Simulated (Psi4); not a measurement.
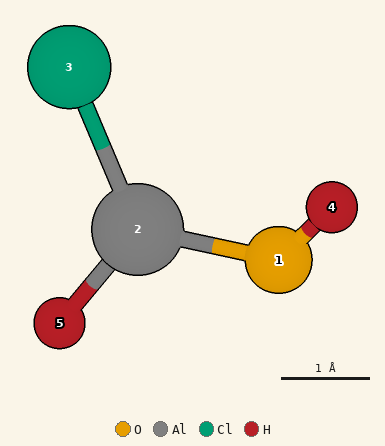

**Figure 1.** The input geometry (ball-and-stick view, seen at a tilt; atoms are numbered from 1 in the order of the input). Sticks mark near contacts.

# Run report: AlH₂ClO, energy and gradient calculation

The run: energy and gradient calculation of AlH₂ClO. Method and program: HF/def2-TZVPP, RHF (Psi4 1.11).

The geometry comes from this level: PBE0-D4/def2-TZVP.

**The input (calc.inp)**
```
memory 1.6 GB

molecule {
  0 1
  O     -1.110100     0.370900    -0.514400
  Al     0.431000     0.184900     0.137500
  Cl     1.114900    -1.725400     0.662800
  H     -1.719500    -0.349100    -0.669500
  H      1.333500     1.445000     0.342200
  symmetry c1
}

set {
  basis    def2-TZVPP
  scf_type df
  guess    sapgau
}

gradient("hf")
```

Hardware: 1 thread of Intel Xeon (Granite Rapids), 192 GiB of memory available, shared host.

Command:
```bash
psi4 calc.inp calc.out -n 1
```

**The program's output**
```
Psi4 1.11 release

gradient() will perform analytic gradient computation.

   => Loading Basis Set <=

    Name: DEF2-TZVPP
    Role: ORBITAL
    Keyword: BASIS

         ---------------------------------------------------------
                                   SCF
                              RHF Reference
                        1 Threads,   1525 MiB Core
         ---------------------------------------------------------

  ==> Geometry <==

    Molecular point group: c1
    Full point group: C1

    Geometry (in Angstrom), charge = 0, multiplicity = 1:

       Center              X                  Y                   Z               Mass
    ------------   -----------------  -----------------  -----------------  -----------------
         O           -1.516183711933     0.975062145347    -0.743632776006    15.994914619570
         AL           0.024916288067     0.789062145347    -0.091732776006    26.981538530000
         CL           0.708816288067    -1.121237854653     0.433567223994    34.968852682000
         H           -2.125583711933     0.255062145347    -0.898732776006     1.007825032230
         H            0.927416288067     2.049162145347     0.112967223994     1.007825032230

  Running in c1 symmetry.

  Rotational constants: A =      0.82803  B =      0.12381  C =      0.10771 [cm^-1]
  Rotational constants: A =  24823.75267  B =   3711.79348  C =   3228.97774 [MHz]
  Nuclear repulsion =  129.301590769676494

  Charge       = 0
  Multiplicity = 1
  Electrons    = 40
  Nalpha       = 20
  Nbeta        = 20

  ==> Algorithm <==

  SCF Algorithm Type is DF.
  DIIS enabled.
  MOM disabled.
  Fractional occupation disabled.
  Guess Type is SAPGAU.
  Energy threshold   = 1.00e-08
  Density threshold  = 1.00e-08
  Integral threshold = 1.00e-12

  ==> Primary Basis <==

  Basis Set: DEF2-TZVPP
    Blend: DEF2-TZVPP
    Number of shells: 51
    Number of basis functions: 143
    Number of Cartesian functions: 162
    Spherical Harmonics?: true
    Max angular momentum: 3

   => Loading Basis Set <=

    Name: (DEF2-TZVPP AUX)
    Role: JKFIT
    Keyword: DF_BASIS_SCF

   => Loading Basis Set <=

    Name: SAP_HELFEM_LARGE
    Role: ORBITAL
    Keyword: SAPGAU_BASIS

  ==> Integral Setup <==

  DFHelper Memory: AOs need 0.059 GiB; user supplied 1.118 GiB.
  SCF_SUBTYPE=INCORE selected. In-core MEM_DF algorithm will be used.
  Using in-core AOs.

  ==> MemDFJK: Density-Fitted J/K Matrices <==

    J tasked:                   Yes
    K tasked:                   Yes
    wK tasked:                   No
    Memory [MiB]:              1144
    Algorithm:                 Core
    Schwarz Cutoff:           1E-12
    Mask sparsity (%):       5.2325
    Fitting Condition:        1E-10

   => Auxiliary Basis Set <=

  Basis Set: (DEF2-TZVPP AUX)
    Blend: DEF2-UNIVERSAL-JKFIT
    Number of shells: 113
    Number of basis functions: 369
    Number of Cartesian functions: 443
    Spherical Harmonics?: true
    Max angular momentum: 4

  Minimum eigenvalue in the overlap matrix is 1.9888784082E-03.
  Reciprocal condition number of the overlap matrix is 3.6449439352E-04.
    Using symmetric orthogonalization.

  ==> Pre-Iterations <==

   -------------------------------------------------------
    Irrep   Nso     Nmo     Nalpha   Nbeta   Ndocc  Nsocc
   -------------------------------------------------------
     A        143     143      20      20      20       0
   -------------------------------------------------------
    Total     143     143      20      20      20       0
   -------------------------------------------------------

  ==> Iterations <==

                           Total Energy        Delta E     RMS |[F,P]|

   @DF-RHF iter   1:  -777.07289376279789   -7.77073e+02   8.93172e-03 DIIS/ADIIS
   @DF-RHF iter   2:  -777.42260468881534   -3.49711e-01   5.41154e-03 DIIS/ADIIS
   @DF-RHF iter   3:  -777.62781204646490   -2.05207e-01   9.77921e-04 DIIS/ADIIS
   @DF-RHF iter   4:  -777.63443716552251   -6.62512e-03   2.05607e-04 DIIS/ADIIS
   @DF-RHF iter   5:  -777.63480968755289   -3.72522e-04   4.04189e-05 DIIS
   @DF-RHF iter   6:  -777.63484769788170   -3.80103e-05   1.01952e-05 DIIS
   @DF-RHF iter   7:  -777.63485015237416   -2.45449e-06   3.20520e-06 DIIS
   @DF-RHF iter   8:  -777.63485042201114   -2.69637e-07   8.64377e-07 DIIS
   @DF-RHF iter   9:  -777.63485044508570   -2.30746e-08   1.77198e-07 DIIS
   @DF-RHF iter  10:  -777.63485044610161   -1.01591e-09   4.81026e-08 DIIS
   @DF-RHF iter  11:  -777.63485044616664   -6.50289e-11   1.12539e-08 DIIS
   @DF-RHF iter  12:  -777.63485044617175   -5.11591e-12   2.76896e-09 DIIS
  Energy and wave function converged.

  ==> Post-Iterations <==

    Orbital Energies [Eh]
    ---------------------

    Doubly Occupied:

       1A   -104.819764     2A    -58.505020     3A    -20.551018
       4A    -10.549615     5A     -8.016149     6A     -8.015480
       7A     -8.015408     8A     -4.918705     9A     -3.235113
      10A     -3.233581    11A     -3.232190    12A     -1.319401
      13A     -1.080101    14A     -0.701180    15A     -0.573342
      16A     -0.528344    17A     -0.516694    18A     -0.481474
      19A     -0.471176    20A     -0.457422

    Virtual:

      21A      0.069984    22A      0.095764    23A      0.136403
      24A      0.166723    25A      0.201707    26A      0.248189
      27A      0.272202    28A      0.294378    29A      0.294783
      30A      0.320170    31A      0.339389    32A      0.352812
      33A      0.371444    34A      0.482458    35A      0.516681
      36A      0.541598    37A      0.578355    38A      0.583609
      39A      0.627489    40A      0.633621    41A      0.683966
      42A      0.685654    43A      0.705173    44A      0.710510
      45A      0.730563    46A      0.788961    47A      0.803915
      48A      0.826907    49A      0.875187    50A      0.881761
      51A      0.902753    52A      0.929799    53A      0.949334
      54A      0.995301    55A      0.999457    56A      1.089424
      57A      1.093872    58A      1.159185    59A      1.181849
      60A      1.200492    61A      1.256658    62A      1.272736
      63A      1.311825    64A      1.403170    65A      1.491841
      66A      1.536168    67A      1.678932    68A      2.026799
      69A      2.106090    70A      2.112828    71A      2.117974
      72A      2.142259    73A      2.157061    74A      2.186228
      75A      2.226628    76A      2.236473    77A      2.262153
      78A      2.286246    79A      2.305145    80A      2.415771
      81A      2.421404    82A      2.476742    83A      2.487699
      84A      2.520893    85A      2.570834    86A      2.590164
      87A      2.662877    88A      2.679825    89A      2.689476
      90A      2.965524    91A      3.027454    92A      3.062480
      93A      3.147185    94A      3.289097    95A      3.441539
      96A      3.489093    97A      3.513553    98A      3.549328
      99A      3.603585   100A      3.622754   101A      3.642343
     102A      3.704304   103A      3.770713   104A      3.823145
     105A      3.842387   106A      3.918131   107A      3.990108
     108A      4.115309   109A      4.174871   110A      4.216297
     111A      4.261865   112A      4.351686   113A      4.457041
     114A      4.593190   115A      4.649556   116A      4.819187
     117A      5.285132   118A      5.611977   119A      5.625183
     120A      5.878967   121A      5.905818   122A      6.937521
     123A      7.032365   124A      7.052299   125A      7.084829
     126A      7.119545   127A      7.290887   128A      7.732214
     129A      7.906772   130A      8.679421   131A      8.680870
     132A      8.777446   133A      8.786590   134A      8.819812
     135A      8.874310   136A      9.865856   137A     10.201223
     138A     10.366599   139A     11.509105   140A     11.558785
     141A     11.885487   142A     25.640644   143A     45.213023

    Final Occupation by Irrep:
              A
    DOCC [    20 ]
    NA   [    20 ]
    NB   [    20 ]

  @DF-RHF Final Energy:  -777.63485044617175

   => Energetics <=

    Nuclear Repulsion Energy =            129.3015907696764941
    One-Electron Energy =               -1335.4305273203144679
    Two-Electron Energy =                 428.4940861044662483
    Total Energy =                       -777.6348504461716402

Computation Completed

Properties will be evaluated at   0.000000,   0.000000,   0.000000 [a0]

Properties computed using the SCF density matrix

 Multipole Moments:

 ------------------------------------------------------------------------------------
     Multipole            Electronic (a.u.)      Nuclear  (a.u.)        Total (a.u.)
 ------------------------------------------------------------------------------------

 L = 1.  Multiply by 2.5417464519 to convert [e a0] to [Debye]
 Dipole X            :          1.5347399           -1.8025124           -0.2677725
 Dipole Y            :         -2.5042894            2.4594517           -0.0448376
 Dipole Z            :          0.9490607           -1.0520314           -0.1029707
 Magnitude           :                                                    0.2903713

 ------------------------------------------------------------------------------------

	total time  =          1 seconds =       0.02 minutes

         ------------------------------------------------------------
                                   SCF GRAD
         ------------------------------------------------------------

  ==> Geometry <==

    Molecular point group: c1
    Full point group: C1

    Geometry (in Angstrom), charge = 0, multiplicity = 1:

       Center              X                  Y                   Z               Mass
    ------------   -----------------  -----------------  -----------------  -----------------
         O           -1.516183711933     0.975062145347    -0.743632776006    15.994914619570
         AL           0.024916288067     0.789062145347    -0.091732776006    26.981538530000
         CL           0.708816288067    -1.121237854653     0.433567223994    34.968852682000
         H           -2.125583711933     0.255062145347    -0.898732776006     1.007825032230
         H            0.927416288067     2.049162145347     0.112967223994     1.007825032230

  Nuclear repulsion =  129.301590769676523

  ==> Basis Set <==

  Basis Set: DEF2-TZVPP
    Blend: DEF2-TZVPP
    Number of shells: 51
    Number of basis functions: 143
    Number of Cartesian functions: 162
    Spherical Harmonics?: true
    Max angular momentum: 3

  ==> DFJKGrad: Density-Fitted SCF Gradients <==

    Gradient:                    1
    J tasked:                  Yes
    K tasked:                  Yes
    wK tasked:                  No
    Integrals threads:           1
    Memory [MiB]:             1144
    Schwarz Cutoff:          1E-12
    Fitting Condition:       1E-10

   => Auxiliary Basis Set <=

  Basis Set: (DEF2-TZVPP AUX)
    Blend: DEF2-UNIVERSAL-JKFIT
    Number of shells: 113
    Number of basis functions: 369
    Number of Cartesian functions: 443
    Spherical Harmonics?: true
    Max angular momentum: 4

  -Total Gradient:
     Atom            X                  Y                   Z
    ------   -----------------  -----------------  -----------------
       1        0.005319703831     0.019448941456    -0.000354446800
       2        0.006217953353    -0.005614321691     0.003270008742
       3       -0.000030717342     0.000781942535    -0.000116700405
       4       -0.012693347799    -0.017016320381    -0.002968190141
       5        0.001186407963     0.002399758096     0.000169328600

	total time  =          0 seconds =       0.00 minutes

    Psi4 run time: 0:00:01.58
```

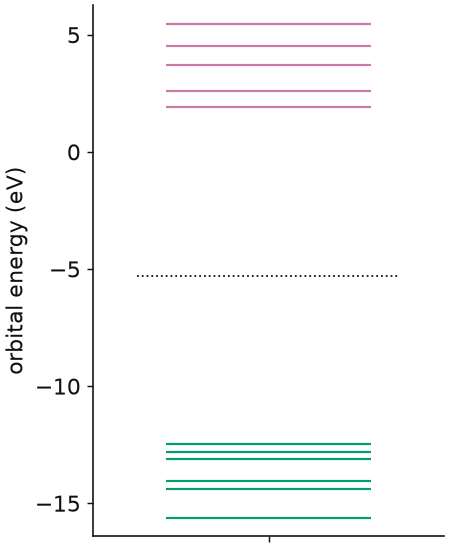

**Figure 2.** Orbital energies near the frontier; the dotted line parts filled from empty levels, and levels within 0.02 eV of each other stand side by side. Highest filled −12.45 eV, lowest empty 1.90 eV, 14.35 eV apart.

**Results in brief**

```json
{"quantity": "outcome", "value": "converged"}
{"quantity": "total energy", "value": "−777.634850 hartree"}
{"quantity": "basis functions", "value": "143"}
{"quantity": "largest force", "value": "1.102 eV/Å"}
{"quantity": "HOMO", "value": "−12.45 eV"}
{"quantity": "LUMO", "value": "1.90 eV"}
{"quantity": "dipole moment", "value": "0.74 D"}
{"quantity": "wall time", "value": "2.4 s"}
{"quantity": "peak memory", "value": "0.29 GiB"}
```
